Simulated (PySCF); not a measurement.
C5H7F3OSi (SMILES C[SiH2]/C(C=O)=C/C(F)(F)F)

```xyz
17

C    -2.6067   -0.2573   -0.4275
Si   -1.4358   -0.1727    1.0601
C     0.3119    0.1935    0.3765
C     0.5000    1.6046    0.0190
O    -0.4364    2.3275   -0.2054
C     1.2183   -0.7480    0.1287
C     2.5330   -0.4974   -0.5503
F     3.1843   -1.6397   -0.8076
F     2.4053    0.1413   -1.7274
F     3.3683    0.2550    0.1933
H    -2.6269    0.6921   -0.9553
H    -2.3000   -1.0251   -1.1340
H    -3.6197   -0.4845   -0.1087
H    -1.7668    0.8909    2.0051
H    -1.3240   -1.4690    1.7404
H     1.5366    1.9847   -0.0006
H     1.0515   -1.7838    0.3837
```

Geometry: GFN2-xTB.

These are results of PBE0/pcSseg-1, SCF density, gas phase, non-relativistic in PySCF, not measurements.

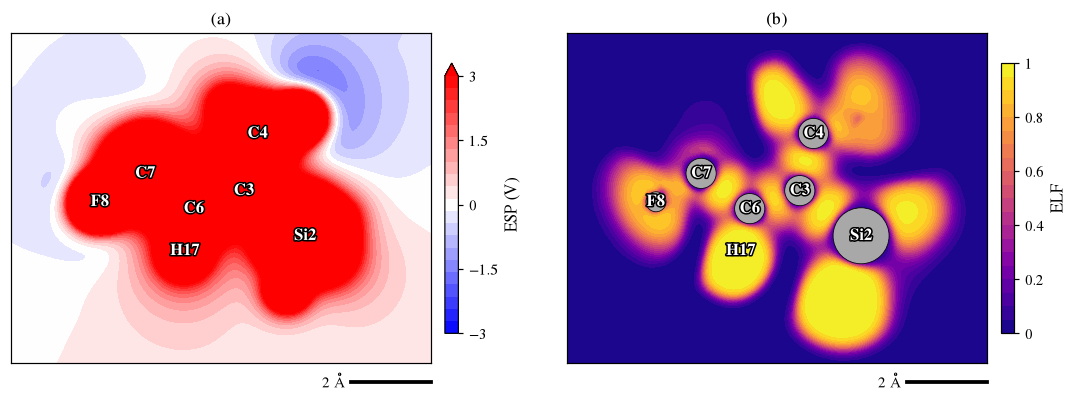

Figure 1. (a) molecular electrostatic potential; (b) ELF on the plane of atoms C4, C3 and C6. Grey discs cover the atomic cores in the ELF map.

### Describe what can be read from this map.

The plane passes through Si, C, F and H nuclei.
C–C (1.33 Å): the ELF peaks at about 0.90 between the atoms: a multiple bond.
C–F (1.34 Å): the ELF peaks at about 0.85 between the atoms; a shared but strongly polarised pair.
C–Si (1.91 Å): the ELF peaks at about 0.95 between the atoms, as expected for a covalent bond.
C–H (1.08 Å): the ELF climbs to about 1 towards the hydrogen, as it does in any bond to H: an ordinary covalent bond to hydrogen.
C–C (1.47 Å): the ELF peaks at about 0.95 between the atoms: a covalent bond.
The ELF also peaks beside F8 and O5, away from the bonds: lone-pair regions.
In this plane, outside the dense part of the molecule, the potential is most negative (−1.6 V) near O5, which lies off the plane.

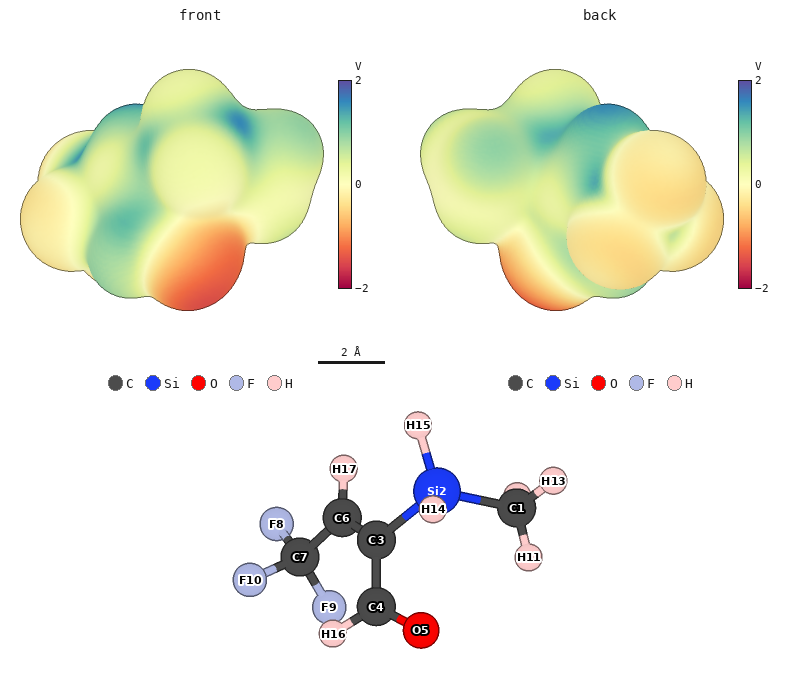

Figure 2. The electrostatic potential painted on the density surface at 0.002 e/bohr³, seen from the front and from behind; the colour scale runs from red (negative) to blue (positive). The bare structure is drawn below in the same view.

### Where is the surface potential most negative and most positive?

The most negative region (about −1.4 V) lies over O5, the most positive (about +1.5 V) over Si2 and H17. O5 is a likely acceptor of a hydrogen bond.

Time and hardware: the PBE0/pcSseg-1 NMR shielding run behind this (17 atoms in its input) needed 88 s on one thread of Arm Neoverse N1, with a peak memory of 0.95 GiB. The host was shared with other jobs, which can slow a run.
